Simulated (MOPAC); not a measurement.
**MNDO run of CH3NO (formaldoxime)**

What is the vertical ionisation energy of CH3NO (formaldoxime) at MNDO? 

Program for the calculation: MOPAC 23.2.5.

2 further runs of the same task are left out: 2 set aside as unsound or not needed.

**1. The molecule**

The species is CH3NO (6 atoms), meant as a singlet with charge 0. As SMILES, `C=NO`. The shape was relaxed beforehand at MNDO. This is one conformer, not always the lowest.

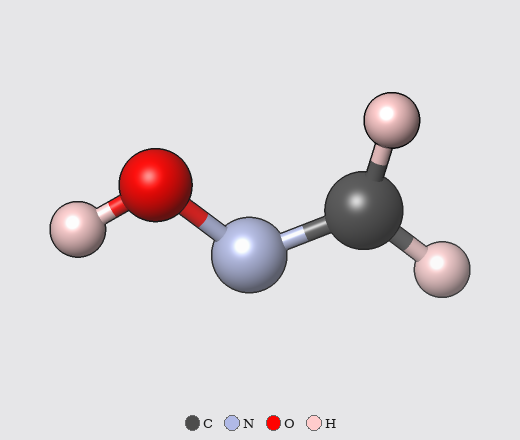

Viewed from a chosen angle; carbon dark grey, nitrogen light blue, oxygen red, hydrogen pink.

**2. Vibrational wavenumbers at MNDO**

input.mop

```
MNDO FORCE THERMO(298,398,100) THREADS=1 AUX(PRECISION=6)
CH3NO frequencies

C     -0.656923 1     0.301817 1    -0.549127 1
N     -0.020022 1    -0.546922 1     0.209134 1
O      1.083920 1    -0.134801 1     0.765214 1
H     -1.583436 1    -0.049192 1    -1.013223 1
H     -0.378048 1     1.332817 1    -0.782468 1
H      1.440725 1    -0.855955 1     1.287160 1
```

Run with:

```bash
$ mopac input.mop
```

input.out:

```text
MOPAC v23.2.5
MNDO CALCULATION RESULTS
[...]
           Empirical Formula: C H3 N O  =     6 atoms
      MOLECULAR POINT GROUP   :   Cs
[...]
 DIPOLE           X         Y         Z       TOTAL
 POINT-CHG.    -0.354    -0.314    -0.001     0.473
 HYBRID        -0.089     0.298    -0.001     0.311
 SUM           -0.443    -0.016    -0.002     0.443
          GRADIENT NORM =   0.18055
[...]
          ZERO POINT ENERGY      30.269 KCAL/MOL
[...]
 FREQUENCY           402.78         O 3 -- H 6         +79.0% ( 93.6%)      0.0%
[...]
 FREQUENCY           548.49         C 1 -- O 3         +26.6% (148.1%)     97.5%
[...]
 FREQUENCY          1905.98         C 1 -- N 2         +45.1% ( 93.2%)     98.3%
[...]
 FREQUENCY          3375.17         C 1 -- H 5         +63.8% ( 82.4%)     99.0%
[...]
 FREQUENCY          3400.62         C 1 -- H 4         +65.2% ( 80.5%)     97.5%
[...]
 FREQUENCY          3914.63         O 3 -- H 6         +99.2% (100.0%)     99.9%
[...]
   TEMP. (K)   PARTITION FUNCTION   H.O.F.    ENTHALPY  HEAT CAPACITY ENTROPY
                                   KCAL/MOL   CAL/MOLE    CAL/K/MOL  CAL/K/MOL
 298.00  VIB.     0.1311D+01                   414.5721     4.1250     1.9287
         ROT.     0.8953D+04                   888.2803     2.9808    21.0639
         INT.     0.1173D+05                  1302.8524     7.1058    22.9926
         TRA.     0.2922D+27                  1480.4672     4.9680    37.3383
         TOT.                       -7.311    2783.3196    12.0738    60.3308
 298.00  VIB.     0.1311D+01                   414.5721     4.1250     1.9287
         ROT.     0.8953D+04                   888.2803     2.9808    21.0639
[...]
           FORCE CONSTANT IN CARTESIAN COORDINATES (Millidynes/A)
    ATOM   CHEMICAL       X               Y               Z
   NUMBER   SYMBOL  FORCE CONSTANT  FORCE CONSTANT  FORCE CONSTANT
      1       C       16.547312       10.320369        2.347763
      2       N       16.097204       10.995692        0.928915
      3       O       11.966603       10.894390        0.339865
      4       H        2.119116        5.156136        0.396217
      5       H        3.029824        4.203408        0.396897
      6       H        8.512945        1.450083        0.086740
[...]
 * JOB ENDED NORMALLY *
[...]
```

Run time: 0.08 s. Hardware: 1 thread of Arm Neoverse N1, shared host.

**3. The doublet cation: the energy at MNDO**

run.mop

```
MNDO DISP 1SCF DOUBLET CHARGE=1 AUX(PRECISION=6) THREADS=1
CH3NO charge 1

C     -0.656923 1     0.301817 1    -0.549127 1
N     -0.020022 1    -0.546922 1     0.209134 1
O      1.083920 1    -0.134801 1     0.765214 1
H     -1.583436 1    -0.049192 1    -1.013223 1
H     -0.378048 1     1.332817 1    -0.782468 1
H      1.440725 1    -0.855955 1     1.287160 1
```

Run with:

```bash
$ mopac run.mop
```

run.out:

```text
MOPAC v23.2.5
MNDO CALCULATION RESULTS
[...]
           Empirical Formula: C H3 N O  =     6 atoms
      MOLECULAR POINT GROUP   :   Cs
[...]
     SCF FIELD WAS ACHIEVED
[...]
                              SUM =        226.69509 KCAL/MOL = FINAL HEAT OF FORMATION
          TOTAL ENERGY            =       -688.49514 EV
          ELECTRONIC ENERGY       =      -1616.99348 EV
          CORE-CORE REPULSION     =        928.49834 EV
          COSMO AREA              =         77.60 SQUARE ANGSTROMS
          COSMO VOLUME            =         58.48 CUBIC ANGSTROMS
          IONIZATION POTENTIAL    =         18.918122 EV
          ALPHA SOMO LUMO (EV)    =        -19.113 -7.071
          BETA  SOMO LUMO (EV)    =        -18.918 -9.777
          NO. OF ALPHA ELECTRONS  =          9
          NO. OF BETA  ELECTRONS  =          8
          MOLECULAR WEIGHT        =         45.0408         POINT GROUP:  Cs
[...]
                             CARTESIAN COORDINATES
   1    C       -0.656923000     0.301817000    -0.549127000
   2    N       -0.020022000    -0.546922000     0.209134000
   3    O        1.083920000    -0.134801000     0.765214000
   4    H       -1.583436000    -0.049192000    -1.013223000
   5    H       -0.378048000     1.332817000    -0.782468000
   6    H        1.440725000    -0.855955000     1.287160000
           Empirical Formula: C H3 N O  =     6 atoms
      MOLECULAR POINT GROUP   :   Cs
[...]
              NET ATOMIC CHARGES AND DIPOLE CONTRIBUTIONS
  ATOM NO.   TYPE          CHARGE      No. of ELECS.   s-Pop       p-Pop
    1          C           0.342179        3.6578     1.29526     2.36256
    2          N          -0.042358        5.0424     1.76834     3.27402
    3          O           0.115103        5.8849     1.83169     4.05321
    4          H           0.153069        0.8469     0.84693
    5          H           0.129565        0.8704     0.87043
    6          H           0.302441        0.6976     0.69756
 DIPOLE           X         Y         Z       TOTAL
 POINT-CHG.    -0.705     0.697    -0.744     1.240
 HYBRID         0.231     0.232     0.057     0.333
 SUM           -0.474     0.929    -0.687     1.249
[...]
                    (S**2)  =    0.761461
[...]
 * JOB ENDED NORMALLY *
[...]
```

It took 0.04 s on 1 thread of Arm Neoverse N1, shared host.

**4. Outcome**

Level: MNDO.

```
                                          quantity           value
                    run 2, MNDO: heat of formation   -7.3 kcal/mol
           run 2, MNDO: lowest harmonic wavenumber        403 cm⁻¹
          run 2, MNDO: highest harmonic wavenumber       3915 cm⁻¹
                    run 2, MNDO: zero-point energy    126.6 kJ/mol
                      doublet cation: total energy    -25.30173 Eh
        doublet cation: HOMO energy (over α and β)       -18.92 eV
        doublet cation: LUMO energy (over α and β)        -9.78 eV
                 doublet cation: heat of formation  226.7 kcal/mol
                              doublet cation: ⟨S²⟩           0.761
vertical ionisation energy (to the doublet cation)       10.147 eV
```

In words: Removing an electron at fixed nuclei costs 10.15 eV (979 kJ/mol). All 12 modes (run 2, MNDO) are real, so the shape is a minimum at this level.
